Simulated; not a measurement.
# The band structure of PtTe₂

A single layer of PtTe₂ with a hexagonal cell, 2.8 Å from its lowest to its highest nuclei; a = 4.027 Å in the plane. These bands were calculated with the PBE functional and spin–orbit coupling (a plane-wave cutoff of 420 eV and 6 × 6 × 1 k-points). Dots are the computed points. Zero is the top of the valence band.

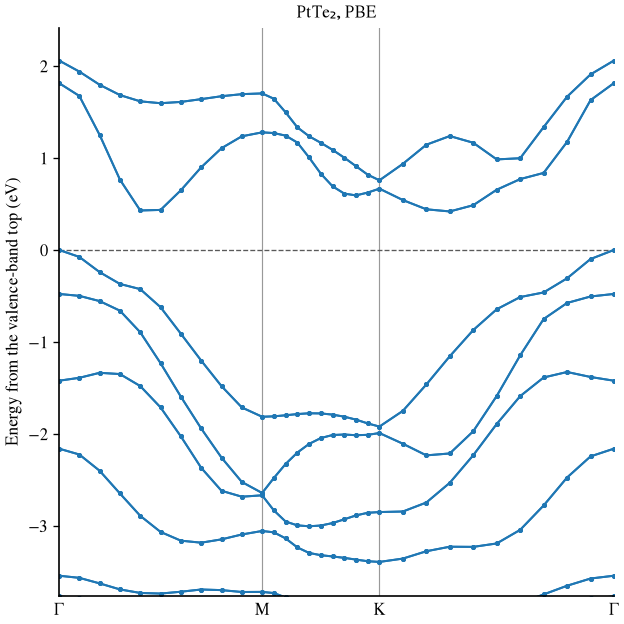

On the lines shown, the highest filled state is at Γ, the lowest empty one between K and Γ (about 30 % of the way from K). That makes an indirect gap of 0.42 eV. Vertical transitions start at 0.86 eV, between Γ and M (about 40 % of the way from Γ). Another minimum, between Γ and M (about 40 % of the way from Γ), lies only 11 meV higher. PBE as a rule gives too small a gap, so the measured one is probably larger.

| point | highest filled (eV) | lowest empty (eV) | difference (eV) |
| --- | --- | --- | --- |
| Γ | 0.00 | 1.81 | 1.81 |
| M | −1.81 | 1.28 | 3.09 |
| K | −1.92 | 0.67 | 2.59 |

Run time: 29 s on 8 threads of Intel Xeon at 2.70GHz, shared host (SCF and bands, PBE, spin-orbit, Te2Pt, 3 atoms, k-mesh 6×6×1, cutoff 420 eV).
